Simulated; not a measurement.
Pu⁸⁴⁺ (Z = 94, 10 electrons) in the configuration [Ne]. Level of theory: Dirac Kohn-Sham, LDA (Slater exchange, Perdew-Wang correlation), spin-unpolarised, spherical densities, finite nucleus. Computed with the in-house radial solver.

```
Z 94
configuration [Ne] 3s0 3p0
relativity Dirac
functional lda,pw
spin unpolarised
j_filling average
nucleus finite rms 5.8948 fm
c 137.035999084
```

Wanted: the radial probability densities P² (large components) of 2p1/2 and 2s, each times its occupation.

2p1/2: outer maximum at 0.0330 bohr, ⟨r⟩ = 0.0435 bohr, 0 nodes, eigenvalue −30.72 keV; 2s: outer maximum at 0.0467 bohr, ⟨r⟩ = 0.0540 bohr, 1 node, eigenvalue −31.35 keV.

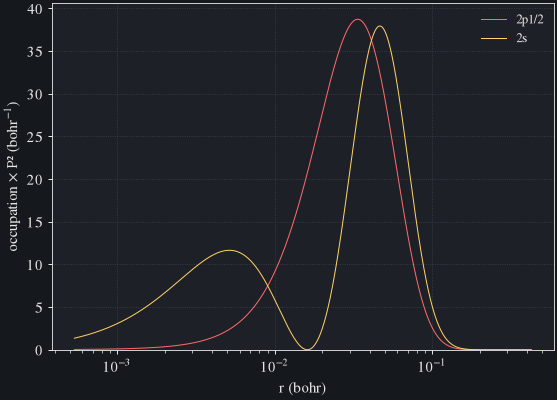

Timing: the run behind this took 0.04 s (wall time) on one thread (processor not recorded).
